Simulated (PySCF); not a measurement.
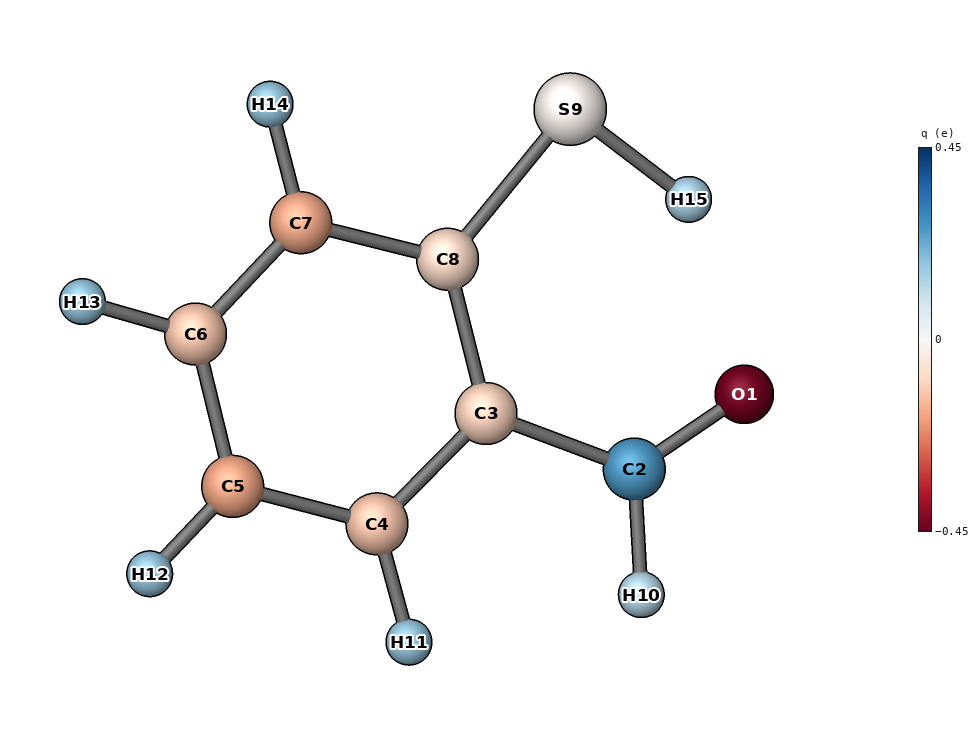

Atoms are coloured by their IAO charges. The geometry was computed by an optimisation with PBE0-D3(BJ)/def2-SVP. No frequency run is at hand to confirm it as a minimum. Level of theory: PBE0/pcSseg-1 in acetone (IEF-PCM) (PySCF 2.14.0).

Question: Which atom carries the highest charge (most positive or least negative)?

Answer: C2 (0.25 e).

Question: And the lowest?

Answer: O1 (−0.43 e).

Give the IAO charges atom by atom.

| atom | value (e) |
| --- | --- |
| O1 | −0.43 |
| C2 | 0.25 |
| C3 | −0.10 |
| C4 | −0.12 |
| C5 | −0.17 |
| C6 | −0.12 |
| C7 | −0.17 |
| C8 | −0.08 |
| S9 | −0.02 |
| H10 | 0.13 |
| H11 | 0.17 |
| H12 | 0.17 |
| H13 | 0.17 |
| H14 | 0.17 |
| H15 | 0.15 |

Timing: the PBE0/pcSseg-1 NMR shielding run behind this (15 atoms in its input) took 66 s (wall time) on one thread (processor not recorded).
